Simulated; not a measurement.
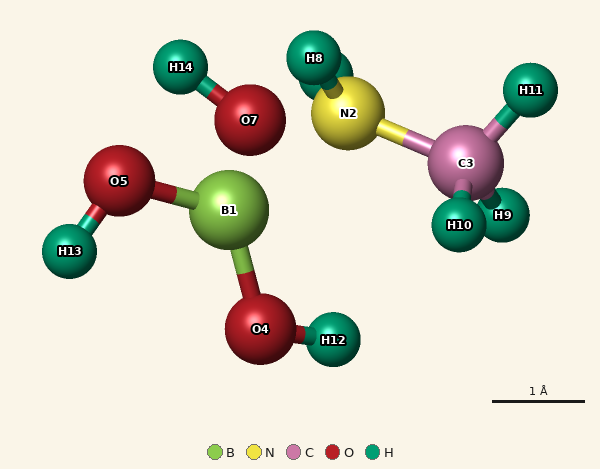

Fig. 1: The starting structure (ball-and-stick view, seen at a tilt; atoms are numbered from 1 in the order of the input). Bond lengths as drawn: B–O 1.36 to 1.37 Å, C–H 1.09 to 1.10 Å, C–N 1.45 Å, H–N 1.01 Å and H–O 0.95 to 0.96 Å.

# Geometry relaxation of CH8BNO3 (part 1 of 2)

The run: geometry relaxation of CH8BNO3. Method and program: RHF/cc-pVDZ.

The input holds or restrains some coordinates. It belongs to a series of runs on one base structure; here: pulled along the bonds that form and break, towards end B. Figures and captions count atoms from 1; the log counts them from 0 in places.

**The input**
```yaml
crystal:
  periodic: [false, false, false]
  atoms:
    - { symbol: B, position_ang: [-0.6393, 0.3113, -0.7453] }
    - { symbol: "N", position_ang: [0.4035, 0.2808, 0.7277] }
    - { symbol: C, position_ang: [0.5866, -0.9386, 1.4839] }
    - { symbol: O, position_ang: [-1.1505, -0.8906, -1.1365] }
    - { symbol: O, position_ang: [-1.4288, 1.4355, -0.7246] }
    - { symbol: H, position_ang: [1.1957, 0.5747, -0.3129] }
    - { symbol: O, position_ang: [0.8749, 0.6717, -1.5482] }
    - { symbol: H, position_ang: [0.1926, 1.0695, 1.3232] }
    - { symbol: H, position_ang: [0.904, -1.7322, 0.806] }
    - { symbol: H, position_ang: [-0.3398, -1.2575, 1.9753] }
    - { symbol: H, position_ang: [1.3588, -0.8093, 2.2487] }
    - { symbol: H, position_ang: [-0.4999, -1.5829, -1.2252] }
    - { symbol: H, position_ang: [-2.2959, 1.2677, -1.0903] }
    - { symbol: H, position_ang: [0.8381, 1.5998, -1.7818] }
basis:
  gaussian: { orbitals: cc-pVDZ }
hamiltonian:
  xc: hf
relax:
  f_tol: 0.15
  max_steps: 25
  restrain:
    - { distance: [0, 6], at: 1.5, k: 30.0 }
    - { distance: [5, 1], at: 1.02, k: 30.0 }
    - { distance: [0, 1], at: 2.85, k: 30.0 }
    - { distance: [5, 6], at: 2.27, k: 30.0 }
```

Run on 2 threads of Arm Neoverse V1, 24 GiB of memory available, shared host.

Command:
```bash
dft run input.yaml --threads 2 --pin off --max-ram 3072MiB --backend cpu --events-out ev --progress --plain --runs-dir out
```

**The program's output**
```
The last accepted step is kept in [file] (removed where the run ends without a failure and the disk answers)
Engine: dft, aarch64-unknown-linux-gnu
Functional definition: HF
  exchange = exact_x
  correlation = 0
1297 factors; integrals over basis functions are off by at most 4.4e-4 eV
mean field evaluation 1: about -9419.3508 eV, gradient 5.1e1 eV
mean field evaluation 2: about -9419.5693 eV, gradient 5.1e1 eV
mean field evaluation 4: about -9424.6288 eV, gradient 3.7e0 eV
mean field evaluation 8: about -9424.6819 eV, gradient 5.7e-2 eV
mean field -9424.68196430 eV, -346.3506739090 hartree, gradient 1.8e-5 eV, S^2 0.000000; 0 other end points of the search recorded, 0 dependent functions left out
the calculation of the forces begins
reference -9424.68196430 eV, -346.3506739090 hartree; 25, 25 occupied and 99, 99 virtual orbitals, 1297 factors
relax step   1: F+E_penalty+E_count = -9424.68196430 eV  Δ(F+E_penalty+E_count) = +0.000e0 eV  max|allowed force component| = 2.774e0 eV/Å  E_restraint = 33.57081955 eV  max|allowed force component, restraints' pulls added| = 3.675e1 eV/Å  Δτ_max = 0.0000 Å  (37 SCF iters, accepted)
  distance B 0 - O 6 = 1.7514 Å
  distance H 5 - N 1 = 1.3405 Å
  distance B 0 - N 1 = 1.8050 Å
  distance H 5 - O 6 = 1.2800 Å
these checks for a lower state are left out or cut short: starts, cluster_reference, orbital_swaps, neighbouring_geometries, increment
1297 factors; integrals over basis functions are off by at most 4.4e-4 eV
mean field evaluation 16: about -9424.8341 eV, gradient 1.0e0 eV
mean field -9424.83637226 eV, -346.3563482971 hartree, gradient 7.2e-5 eV, S^2 0.000000; 0 other end points of the search recorded, 0 dependent functions left out
[... from here on the field's lines of each further geometry are left out, up to the last ...]
relax step   2: F+E_penalty+E_count = -9424.83637226 eV  Δ(F+E_penalty+E_count) = -1.544e-1 eV  max|allowed force component| = 5.075e0 eV/Å  E_restraint = 15.47727347 eV  max|allowed force component, restraints' pulls added| = 2.693e1 eV/Å  Δτ_max = 0.1950 Å  (39 SCF iters, accepted)
relax step   3: F+E_penalty+E_count = -9425.61382546 eV  Δ(F+E_penalty+E_count) = -7.775e-1 eV  max|allowed force component| = 4.050e0 eV/Å  E_restraint = 5.10164706 eV  max|allowed force component, restraints' pulls added| = 1.365e1 eV/Å  Δτ_max = 0.1949 Å  (38 SCF iters, accepted)
relax step   4: F+E_penalty+E_count = -9425.97738567 eV  Δ(F+E_penalty+E_count) = -3.636e-1 eV  max|allowed force component| = 2.839e0 eV/Å  E_restraint = 0.56891455 eV  max|allowed force component, restraints' pulls added| = 3.719e0 eV/Å  Δτ_max = 0.1913 Å  (31 SCF iters, accepted)
relax step   5: F+E_penalty+E_count = -9426.40224423 eV  Δ(F+E_penalty+E_count) = -4.249e-1 eV  max|allowed force component| = 2.071e0 eV/Å  E_restraint = 0.11039622 eV  max|allowed force component, restraints' pulls added| = 2.013e0 eV/Å  Δτ_max = 0.1949 Å  (32 SCF iters, accepted)
relax step   6: F+E_penalty+E_count = -9426.58973352 eV  Δ(F+E_penalty+E_count) = -1.875e-1 eV  max|allowed force component| = 1.754e0 eV/Å  E_restraint = 0.08343625 eV  max|allowed force component, restraints' pulls added| = 1.750e0 eV/Å  Δτ_max = 0.1983 Å  (32 SCF iters, accepted)
relax step   7: F+E_penalty+E_count = -9426.73864886 eV  Δ(F+E_penalty+E_count) = -1.489e-1 eV  max|allowed force component| = 1.873e0 eV/Å  E_restraint = 0.08324598 eV  max|allowed force component, restraints' pulls added| = 7.831e-1 eV/Å  Δτ_max = 0.2000 Å  (32 SCF iters, accepted)
relax step   8: F+E_penalty+E_count = -9426.78694195 eV  Δ(F+E_penalty+E_count) = -4.829e-2 eV  max|allowed force component| = 1.938e0 eV/Å  E_restraint = 0.08697007 eV  max|allowed force component, restraints' pulls added| = 2.592e-1 eV/Å  Δτ_max = 0.1999 Å  (32 SCF iters, accepted)
relax step   9: F+E_penalty+E_count = -9426.79461424 eV  Δ(F+E_penalty+E_count) = -7.672e-3 eV  max|allowed force component| = 1.972e0 eV/Å  E_restraint = 0.08096915 eV  max|allowed force component, restraints' pulls added| = 3.816e-1 eV/Å  Δτ_max = 0.1504 Å  (32 SCF iters, accepted)
relax step  10: F+E_penalty+E_count = -9426.80782786 eV  Δ(F+E_penalty+E_count) = -1.321e-2 eV  max|allowed force component| = 1.993e0 eV/Å  E_restraint = 0.08536642 eV  max|allowed force component, restraints' pulls added| = 2.669e-1 eV/Å  Δτ_max = 0.0869 Å  (32 SCF iters, accepted)
relax step  11: F+E_penalty+E_count = -9426.84453148 eV  Δ(F+E_penalty+E_count) = -3.670e-2 eV  max|allowed force component| = 1.894e0 eV/Å  E_restraint = 0.08894985 eV  max|allowed force component, restraints' pulls added| = 1.570e-1 eV/Å  Δτ_max = 0.2000 Å  (31 SCF iters, accepted)
relax step  12: F+E_penalty+E_count = -9426.86334830 eV  Δ(F+E_penalty+E_count) = -1.882e-2 eV  max|allowed force component| = 1.861e0 eV/Å  E_restraint = 0.08702938 eV  max|allowed force component, restraints' pulls added| = 1.327e-1 eV/Å  Δτ_max = 0.2000 Å  (31 SCF iters, accepted)
relax step  13: F+E_penalty+E_count = -9426.85869601 eV  Δ(F+E_penalty+E_count) = +4.652e-3 eV  max|allowed force component| = 1.886e0 eV/Å  E_restraint = 0.08693071 eV  max|allowed force component, restraints' pulls added| = 6.410e-1 eV/Å  Δτ_max = 0.1994 Å  (32 SCF iters, rejected (line search))
the calculation of the forces begins
reference -9426.87156805 eV, -346.4311403629 hartree; 25, 25 occupied and 99, 99 virtual orbitals, 1297 factors
relax step  14: F+E_penalty+E_count = -9426.87156805 eV  Δ(F+E_penalty+E_count) = -8.220e-3 eV  max|allowed force component| = 1.870e0 eV/Å  E_restraint = 0.08747840 eV  max|allowed force component, restraints' pulls added| = 9.871e-2 eV/Å  Δτ_max = 0.0969 Å  (32 SCF iters, accepted)
```

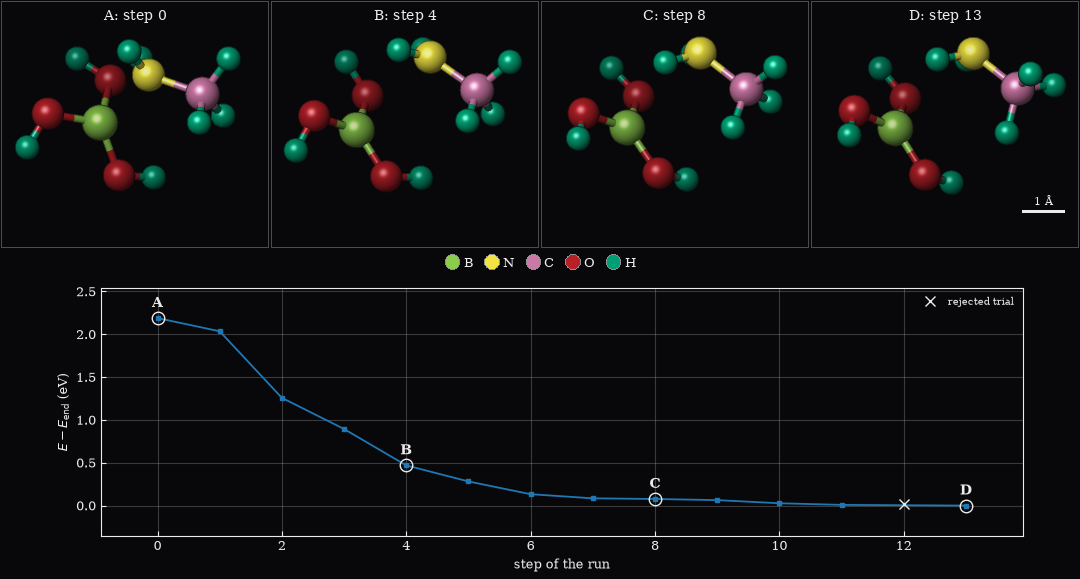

Fig. 2: Frames of the restrained relaxation (ball-and-stick view, seen at a tilt) above the curves, on which the letters mark them (the first geometry is step 0 here and step 1 in the log).

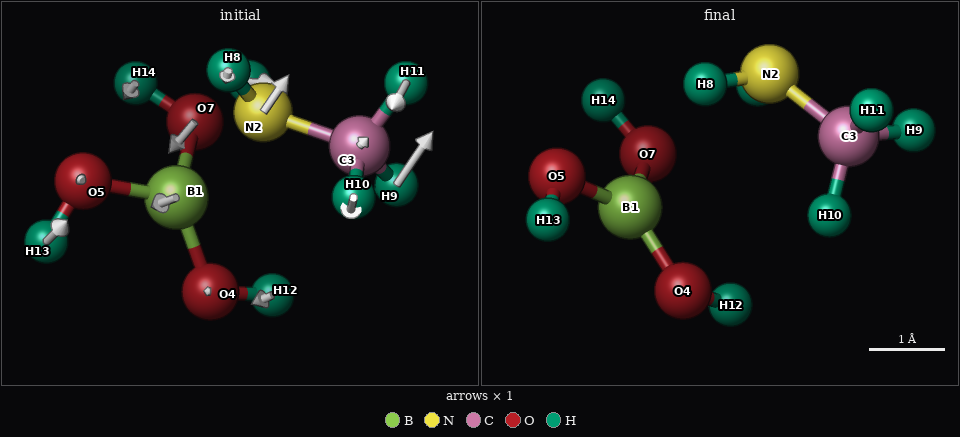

Fig. 3: Before (left) and after (right) the restrained relaxation, at one scale (ball-and-stick view, seen at a tilt). The white arrows give the displacements, at true length. The atom that moves furthest after the best rigid fit is H9 (0.93 Å). By element the largest moves are H 0.93 Å, N 0.63 Å, O 0.61 Å, B 0.57 Å, C 0.20 Å. Distances before and after: N2–H6 1.340 → 1.008 Å, B1–O7 1.751 → 1.427 Å, B1–O5 1.374 → 1.356 Å, B1–O4 1.363 → 1.353 Å. New bonds form: N2–H6 (1.34 → 1.01 Å). Among the angles that change: O5–B1–O7 109.6° → 119.3°, O4–B1–O7 112.0° → 119.2°, B1–O7–H14 106.1° → 111.2°. After 13 geometry steps the energy has fallen by 2.190 eV. Largest force component: 2.8 eV/Å at the start, 1.9 eV/Å at the end. The line search rejected the trial step at point 12 (counted from 0) and went back. (Atoms are counted from 1 in the order of the input.)

```
  distance B 0 - O 6 = 1.4266 Å
  distance H 5 - N 1 = 1.0082 Å
  distance B 0 - N 1 = 2.8676 Å
  distance H 5 - O 6 = 2.2697 Å
1297 factors; integrals over basis functions are off by at most 4.2e-4 eV
mean field -9426.87156805 eV, -346.4311403629 hartree, gradient 6.5e-5 eV, S^2 0.000000; 1 other end points of the search recorded, 0 dependent functions left out
the calculation of the forces begins
reference -9426.87156805 eV, -346.4311403629 hartree; 25, 25 occupied and 99, 99 virtual orbitals, 1297 factors
Total energy: -9426.87156805 eV, -346.4311403629 hartree
Atom 0 at    -0.723063     0.443912    -1.288611 Å, force     1.524505     0.314402    -1.611881 eV/Å
Atom 1 at     0.938105     0.368707     1.047644 Å, force     0.417480    -0.081372     0.087263 eV/Å
Atom 2 at     0.711837    -0.934889     1.644692 Å, force     0.050898    -0.039601     0.008659 eV/Å
Atom 3 at    -1.209637    -0.810438    -1.144536 Å, force     0.029449     0.023090     0.018553 eV/Å
Atom 4 at    -1.395174     1.520854    -0.812710 Å, force    -0.007148    -0.033557     0.007289 eV/Å
Atom 5 at     1.233764     0.303846     0.085995 Å, force    -0.111486     0.010384     0.393067 eV/Å
Atom 6 at     0.480676     0.642122    -2.028229 Å, force    -1.869688    -0.286205     1.143743 eV/Å
Atom 7 at     0.127609     0.956434     1.095490 Å, force     0.026812    -0.018712    -0.000380 eV/Å
Atom 8 at     1.570609    -1.582292     1.436318 Å, force    -0.085206     0.089978     0.035794 eV/Å
Atom 9 at    -0.189610    -1.450163     1.289349 Å, force     0.050957     0.007953     0.017628 eV/Å
Atom 10 at     0.642874    -0.841065     2.733479 Å, force    -0.020229     0.009166    -0.098712 eV/Å
Atom 11 at    -0.654061    -1.465312    -1.541204 Å, force    -0.023244     0.015925    -0.006970 eV/Å
Atom 12 at    -2.213723     1.284894    -0.400798 Å, force     0.014258     0.004623     0.000145 eV/Å
Atom 13 at     0.679796     1.563290    -2.116880 Å, force     0.002643    -0.016073     0.005802 eV/Å
Dipole moment:    -0.272658    -0.091643    -0.146164 e Å
```

**Trajectory as extended XYZ (Å, eV, eV/Å), 14 frames, from step=1 to step=14**
```
14
Properties=species:S:1:pos:R:3:forces:R:3 step=1 energy=-9424.68196
B    -0.6393    0.3113   -0.7453    2.6927   0.4908   1.1915
N     0.4035    0.2808    0.7277   -0.0706   0.7012  -2.7740
C     0.5866   -0.9386    1.4839   -0.0446   0.0319   0.0993
O    -1.1505   -0.8906   -1.1365    0.2254  -0.7792  -0.1117
O    -1.4288    1.4355   -0.7246   -0.6723   0.0071  -0.2419
H     1.1957    0.5747   -0.3129   -1.5566  -0.3347   0.6182
O     0.8749    0.6717   -1.5482   -0.9349   0.2742   1.1662
H     0.1926    1.0695    1.3232    0.0066  -0.1972  -0.1301
H     0.9040   -1.7322    0.8060    0.0357  -0.0867   0.1092
H    -0.3398   -1.2575    1.9753    0.0926  -0.0207  -0.0313
H     1.3588   -0.8093    2.2487   -0.0233  -0.1317  -0.0418
H    -0.4999   -1.5829   -1.2252   -0.4092   0.5062  -0.0134
H    -2.2959    1.2677   -1.0903    0.5839   0.0829   0.2035
H     0.8381    1.5998   -1.7818    0.0744  -0.5441  -0.0436
14
Properties=species:S:1:pos:R:3:forces:R:3 step=2 energy=-9424.83637
B    -0.6661    0.3331   -0.9203    3.9131   1.0973  -1.0900
N     0.5391    0.2975    0.8190   -0.0624   1.3459  -5.0749
C     0.5956   -0.9485    1.5004    1.1009  -0.0241   0.4684
O    -1.1645   -0.9071   -1.1485    0.0260  -0.1929   0.2693
O    -1.4436    1.4396   -0.7363   -0.0700  -0.1984  -0.1688
H     1.2032    0.5473   -0.1200   -1.9564  -1.0757   3.9772
O     0.7834    0.6685   -1.6644   -2.8028  -0.6267   1.1087
H     0.1955    1.0762    1.3423    0.3467   0.1520   0.1984
H     0.9054   -1.7330    0.8078    0.0155  -0.0459   0.1172
H    -0.3410   -1.2559    1.9747   -0.0498   0.2600  -0.1678
H     1.3620   -0.8183    2.2564    0.1933  -0.9214   0.6219
H    -0.5018   -1.5805   -1.2274   -0.1252   0.2483  -0.1970
H    -2.3023    1.2734   -1.0896   -0.3474   0.1034   0.1131
H     0.8349    1.6076   -1.7941   -0.1815  -0.1218  -0.1756
```

Cost: the run behind this (14 atoms in its input) needed 35 s (wall time) on 2 threads of Arm Neoverse V1. The machine was shared, and the program was a development build.
